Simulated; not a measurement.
# How the lattice of LiF takes up heat

LiF in the cubic space group F4̄3m, a = 4.310 Å. The phonons behind the curve were computed with PBEsol from force constants that density-functional perturbation theory gave on 4 × 4 × 4 wavevectors (a plane-wave cutoff of 420 eV and 8 × 8 × 8 k-points), at the computed lattice constants.

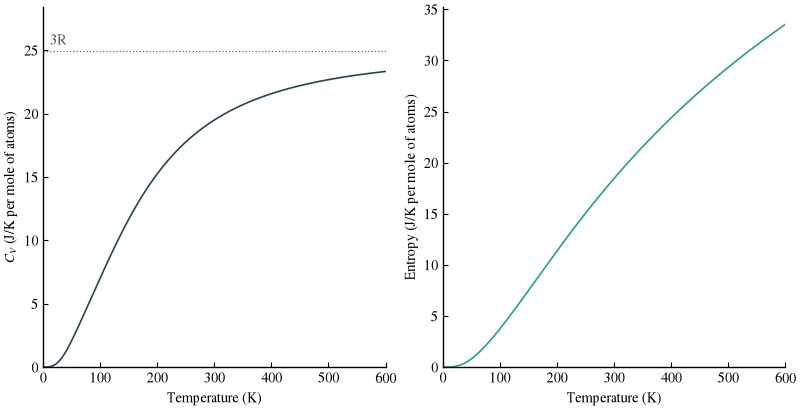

At 300 K the heat capacity is 19.5 J/K per mole of atoms, 78 % of the classical 3R = 24.9. It passes half of the classical value at 160 K. The highest phonon frequency is 658 cm⁻¹, which corresponds to 946 K: far below that temperature the stiffest modes are hardly excited. The vibrational entropy at 300 K is 18.4 J/K per mole of atoms. The calculation is harmonic and at constant volume, so a measured heat capacity at constant pressure lies somewhat higher at high temperature.

The structure was drawn up for calculations; no measured crystal of this kind stands behind it.

The run (DFPT phonons, PBEsol, LiF, 2 atoms, k-mesh 8×8×8, cutoff 420 eV, q-mesh 4×4×4) took 21 s on 4 threads of Arm Neoverse V1, shared host.
